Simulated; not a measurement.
C2H8O3Si

The calculation's input:

```
crystal:
  periodic: [false, false, false]
  atoms:
    - { symbol: Si, position_ang: [0.0, 0.0, 0.0] }
    - { symbol: O, position_ang: [0.0, 0.0, 1.68] }
    - { symbol: C, position_ang: [-1.1112, -0.3437, 2.4945] }
    - { symbol: H, position_ang: [-1.814, -0.9775, 1.9143] }
    - { symbol: H, position_ang: [-0.7584, -0.9037, 3.3856] }
    - { symbol: H, position_ang: [-1.6313, 0.5809, 2.8212] }
    - { symbol: C, position_ang: [1.7634, 0.0, -0.6227] }
    - { symbol: H, position_ang: [2.1111, -1.0463, -0.7509] }
    - { symbol: H, position_ang: [1.8119, 0.5276, -1.5981] }
    - { symbol: H, position_ang: [2.4154, 0.5187, 0.1108] }
    - { symbol: O, position_ang: [-0.7913, 1.3709, -0.5594] }
    - { symbol: H, position_ang: [-1.7491, 1.1401, -0.7818] }
    - { symbol: O, position_ang: [-0.7913, -1.3709, -0.5594] }
    - { symbol: H, position_ang: [-1.2459, -1.8365, 0.2129] }
basis:
  gaussian: { orbitals: "6-31G" }
hamiltonian:
  xc: cam_b3lyp
  dispersion: d4
relax:
  f_tol: 0.02
  max_steps: 40
output:
  orbitals: {}
```

Command:

```sh
dft run input.yaml --threads 2 --pin off --max-ram 3072MiB --backend cpu --events-out ev --progress --plain --runs-dir out
```

The fields are those of the run's last geometry, not of the input's.

Level of theory: RKS CAM-B3LYP-D4/6-31G.

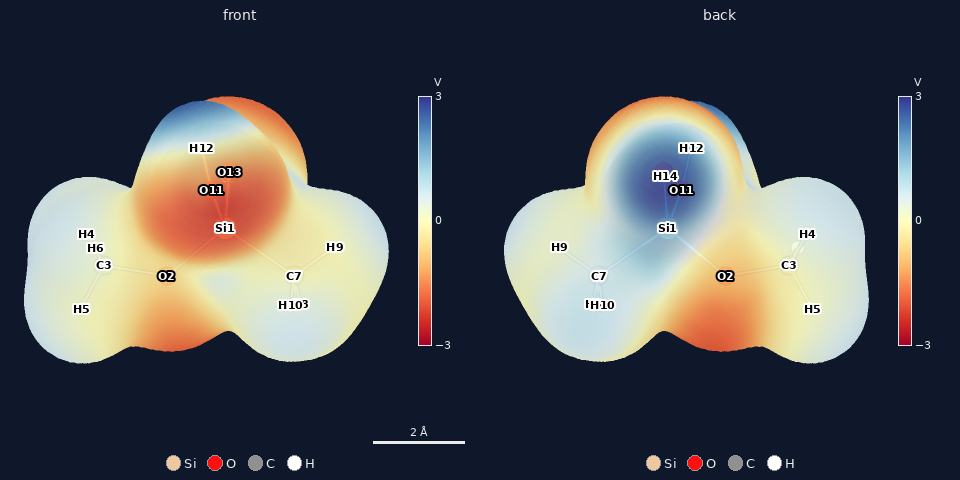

Figure 1. The molecular electrostatic potential painted on the density surface at 0.002 e/bohr³, seen from the front and from behind; red is negative and blue positive.

Q: Which sites attract a positive test charge, and which a negative one?

A: A positive charge is drawn to the negative regions and a negative charge to the positive ones. The most negative region (about −2.1 V) lies over O11, the most positive (about +2.7 V) over H14. O11 is a likely acceptor of a hydrogen bond.

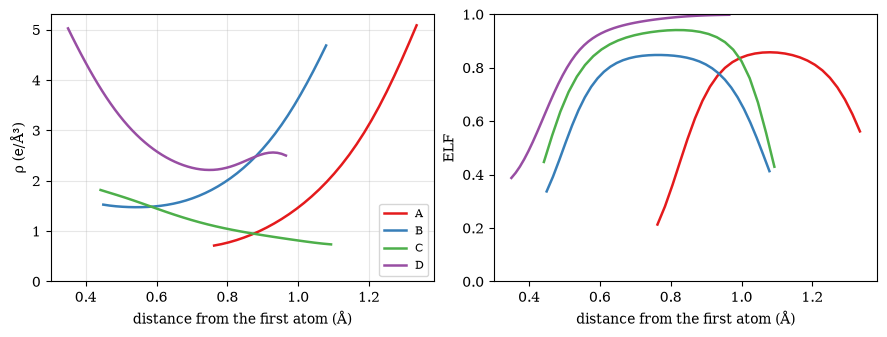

Figure 2. Electron density and ELF along straight lines between neighbouring atoms. The curves leave out the atomic cores.

Q: Which curve belongs to which contact (C–O, C–Si, O–H and Si–O)? The first atom named is at distance zero.

A: Curve A: Si–O (1.69 Å): ρ is about 0.87 e/Å³ halfway; the ELF peaks at about 0.85 between the atoms (a polar covalent bond). Curve B: C–O (1.44 Å): ρ at the midpoint is about 1.7 e/Å³, with its minimum of 1.5 e/Å³ about 0.5 Å from C; the ELF peaks at about 0.85 between the atoms; a shared but strongly polarised pair. Curve C: C–Si (1.86 Å): ρ is about 0.89 e/Å³ halfway; the ELF peaks at about 0.95 between the atoms; a covalent bond. Curve D: O–H (0.97 Å): ρ is about 3.4 e/Å³ halfway; the ELF climbs to about 1 towards the hydrogen, as it does in any bond to H; a covalent bond by its length.

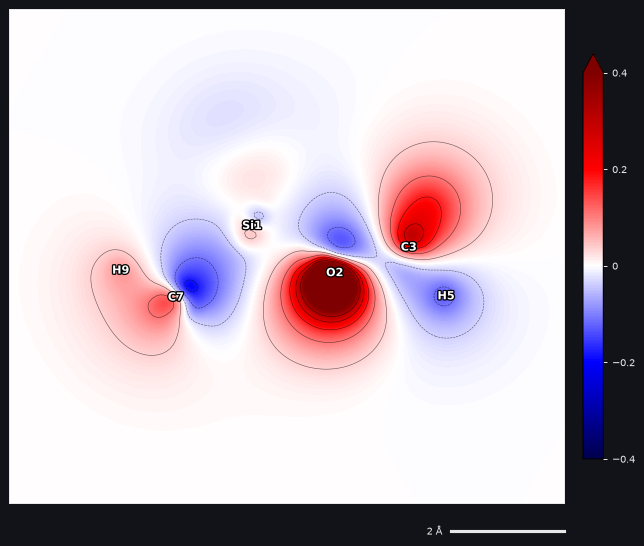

Figure 3. The HOMO on the plane of atoms Si1, C7 and H9 (values in Å⁻³ᐟ²; the overall sign is arbitrary).

Q: What is the character of this orbital?

A: By Hirshfeld shares it lies mainly on O2 (about 55 %), O13 (about 10 %), C3 (about 10 %) and H4 (about 5 %). Its energy is −9.21 eV.

Timing: the CAM-B3LYP-D4/6-31G relaxation behind this (14 atoms in its input) took 52 s of wall time on 2 threads of Arm Neoverse V1, with a peak memory of 0.21 GiB. The host was shared, so the time is rough. The program was a development build.
